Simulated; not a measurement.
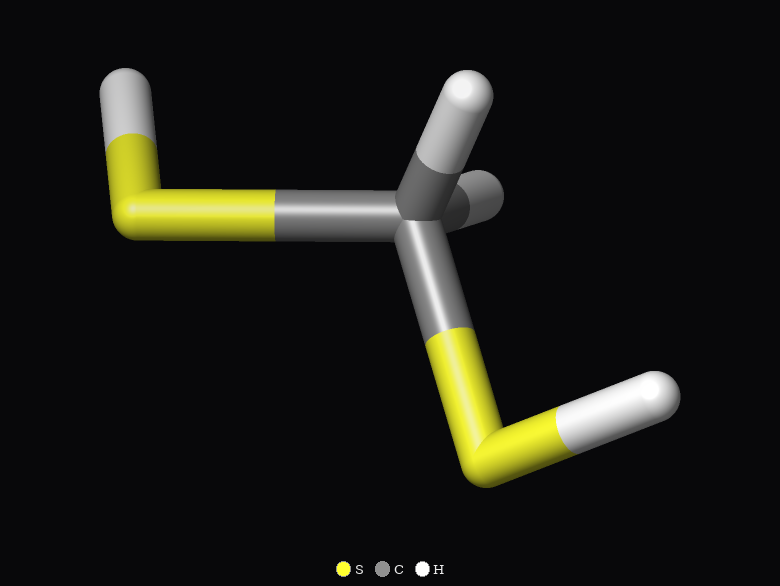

The computed structure is the end point of a PBE0-D4/def2-TZVP optimisation. No frequency run is at hand to confirm it as a minimum. Properties computed with RHF-CCSD(T), frozen core/def2-TZVPP.

What does the calculation give?

The species is CH₄S₂.
- T1 diagnostic: 0.010

Run time: the CCSD(T)/def2-TZVPP run behind this (7 atoms in its input) took 8.5 s of wall time on 2 threads of Intel Xeon 6975P-C. The host was shared with other jobs. The program was a development build.
